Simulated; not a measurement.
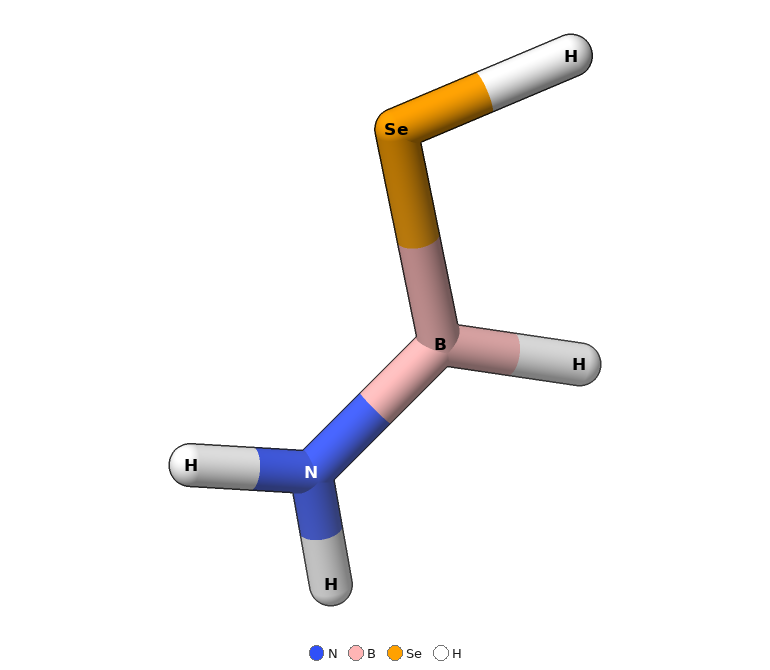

Computed geometry: PBE-D4/def2-SVP optimisation. No frequency run is at hand to confirm it as a minimum. Properties computed with RKS PBE-D4/def2-SVP.

Question: Estimate the dipole moment.

Answer: 2.08 D.

Question: What is the dispersion correction?

Answer: −10.8 kJ/mol.

The run behind this (7 atoms in its input) took 8.5 s (wall time) on 2 threads of AMD EPYC 7R32. The host was shared, so the time is rough. The program was a development build.
